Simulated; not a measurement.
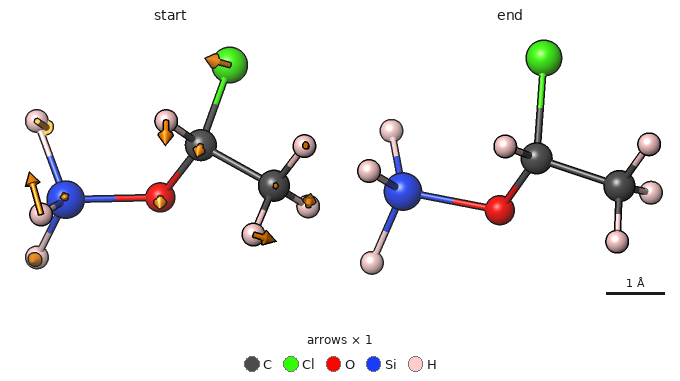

The structure of C2H7ClOSi before (left) and after (right) a relaxation, at one scale. The orange arrows give the displacements, at their true length.

Style: ball-and-stick. Shown at a tilt.

The run prepares the start of a later molecular dynamics calculation, from a guessed geometry.

All numbers below come from UKS PBE0/STO-3G. Set-up: collinear spin; force threshold 0.02 eV/Å; at most 40 steps.

> Summarise the run.

The atom that moves furthest after the best rigid fit is an H atom (0.82 Å). Largest moves by element: H 0.82 Å, Cl 0.59 Å, O 0.32 Å, C 0.30 Å, Si 0.17 Å. Some distances before and after: C–Cl 1.759 → 1.909 Å, O–Si 1.653 → 1.734 Å, C–O 1.470 → 1.400 Å, H–Si 1.512 → 1.445 Å. Bond angles that change, for instance: Cl–C–O 107.2° → 112.5°, O–Si–H 108.6° → 104.3°, H–C–H 113.7° → 109.4°. Among other motions, groups turn about C–O by about 35°. Over 9 geometry steps the energy falls by 0.695 eV. Largest force component: 3.4 eV/Å at the start, 0.01 eV/Å at the end.

Limits of the set-up: STO-3G is a minimal basis, so the numbers are rough.

Time and hardware: the PBE0/STO-3G relaxation behind this (12 atoms in its input) needed 16 s (wall time) on one thread of AMD EPYC 9R45 (Zen 5), with a peak memory of 0.19 GiB. The host was shared, so the time is rough. The program was a development build.
